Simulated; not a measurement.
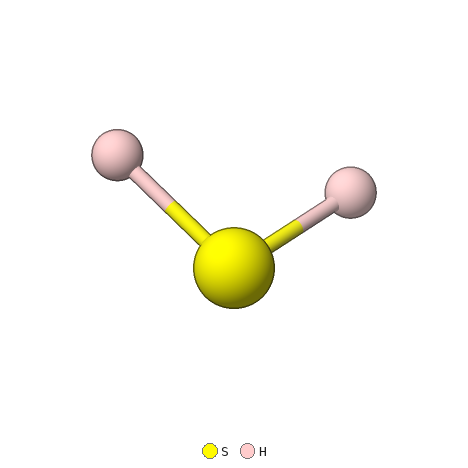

The picture shows a molecular structure as a ball-and-stick model. Every bond is drawn as one stick, whatever its order.

The computed structure is the end point of a PBE0-D4/def2-TZVP optimisation.

> What is the molecular formula?

H2S, 3 atoms: 2 hydrogen and 1 sulfur.

> How many bonds of each kind are drawn?

2 S–H. Sticks follow a distance rule.

> Which point group does it belong to?

C2v.

More results for the same structure follow; atom numbers are the same in all pictures, views and colours differ.

### Geometry

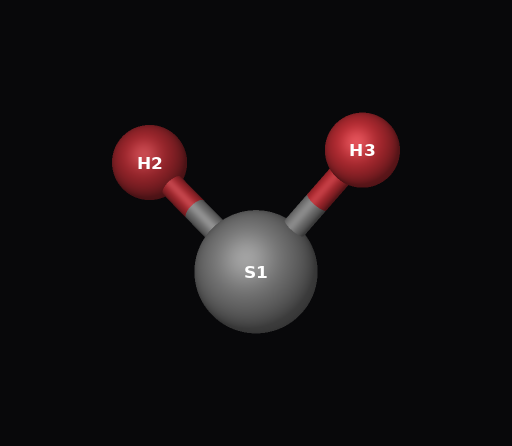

The atoms are numbered.

> Describe the coordination of atom 1.

S1 has 2 neighbours (H2 at 1.34, H3 at 1.34 Å); the arrangement is bent.

### Dipole moment

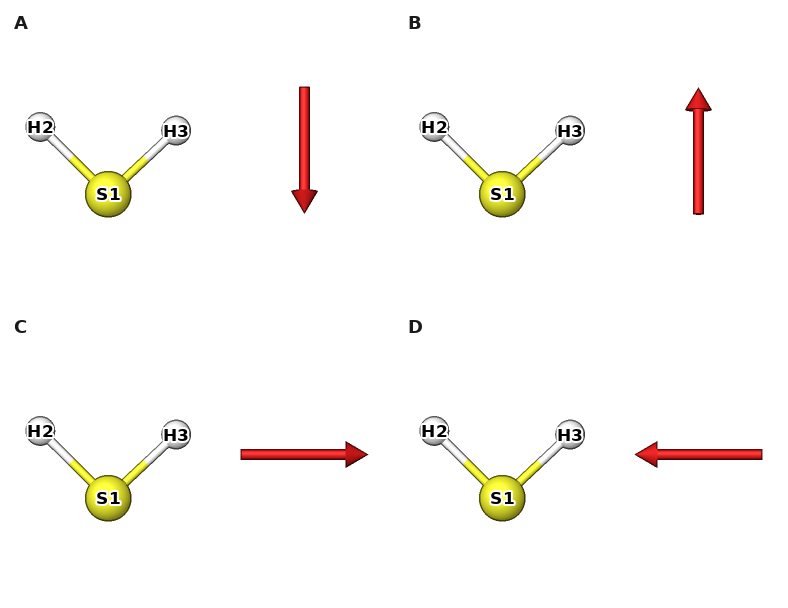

The same molecule four times, each with an arrow. Properties computed with RKS PBE0-D4/def2-TZVP.

> Which arrow points along the dipole moment, from the negative to the positive end?

B. The dipole moment is 1.16 D; it points from the side of S1 to the side of H2, H3 (the outermost atoms at the two ends).

### Vibrations

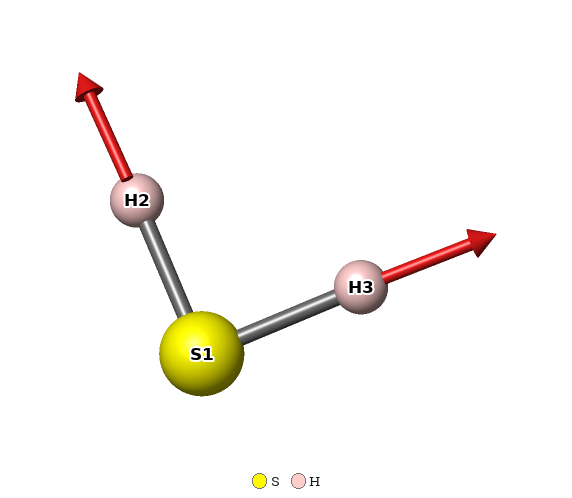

The arrows show one normal mode. Harmonic vibrations computed with RKS PBE0-D4/def2-TZVP at a stationary point of the same level.

> Describe the motion.

Mostly in-phase stretching of 2 S–H bonds.

> At what wavenumber does it lie?

2724 cm⁻¹; it is mode 2 of 3 counted from the lowest.

### Charges

The questions are on Mulliken charges. Properties computed with RKS PBE0-D4/def2-TZVP.

List the Mulliken charges.

```tsv
atom	value (e)
S1	−0.35
H2	0.17
H3	0.17
```

Mulliken values depend strongly on the basis set and can even reverse the polarity of a bond.

Wall times with 3 atoms in the input: PBE0-D4/def2-TZVP relaxation, 0.7 s; PBE0-D4/def2-TZVP vibrational analysis, 1.4 s. They ran on 4 threads (processor not recorded). This isn't a like-for-like benchmark. The program was a development build.
